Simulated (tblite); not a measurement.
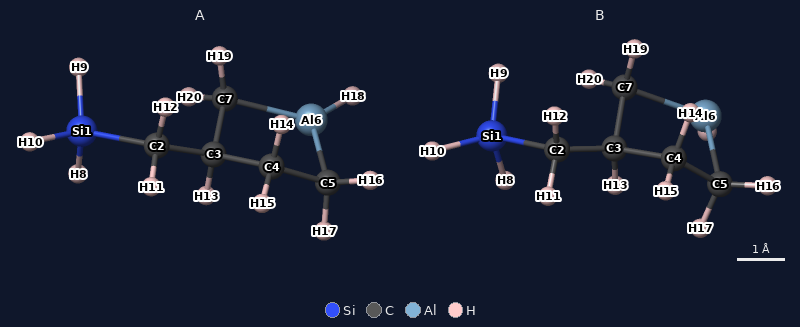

Two geometries of C5H13AlSi, drawn at one scale. One is the start of a relaxation, the other its converged end. A ball-and-stick model, seen from a free direction.

Theory: GFN2-xTB geometry optimisation, gas phase (tblite). 

Q: Which of the two is the end point?

A: Structure A is the relaxed one. The energy falls by 25.0 kcal/mol in 113 geometry steps. H18 moves most after the best rigid fit: 1.31 Å. By element the largest moves are H 1.31 Å, C 0.42 Å, Si 0.31 Å, Al 0.16 Å. Among the contacts that change: C2–C3 1.459 → 1.529 Å, Al6–H18 1.594 → 1.541 Å, C5–Al6 2.036 → 1.996 Å, Al6–C7 2.033 → 1.994 Å. Bond angles that change, for instance: C7–Al6–H18 119.3° → 131.2°, H16–C5–H17 116.4° → 105.5°, C5–Al6–H18 120.0° → 130.7°. Among other motions, torsion angles change about C3–C4 by about 20°. Cost: 1.6 s on 1 thread of Arm Neoverse N1 (shared host).
